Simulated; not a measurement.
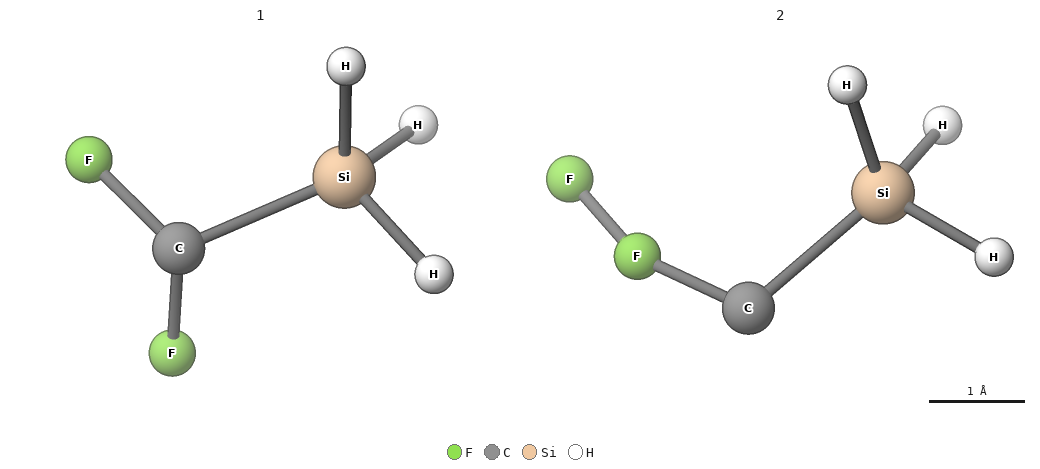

Two geometries of CH3F2Si (charge −1), drawn at one scale. One is the start of a relaxation, the other its converged end. A ball-and-stick model, seen at a tilt.

Level of theory: RKS PBE-D4/def2-SVPD. Settings: force threshold 0.03 eV/Å; at most 250 steps.

Question: Which one is relaxed?

Answer: Structure 1 is the relaxed one. The atom that moves furthest after the best rigid fit is an F atom (1.23 Å). By element the largest moves are F 1.23 Å, C 0.82 Å, H 0.47 Å, Si 0.26 Å. Some distances before and after: C–F 2.576 → 1.452 Å, F–F 1.200 → 2.258 Å, C–Si 1.876 → 1.909 Å, C–F 1.422 → 1.452 Å. New bonds form, among them: C–F (2.58 → 1.45 Å). Bonds break, among them: F–F (1.20 → 2.26 Å). Bond angles that change, for instance: F–C–Si 111.4° → 109.0°. Among other motions, groups turn about C–Si by about 110°. After 21 geometry steps the energy has fallen by 1178.0 kJ/mol. The largest force component goes from 17 to 0.025 eV/Å. Cost: 36 s on 2 threads of Arm Neoverse V2, on a shared host.
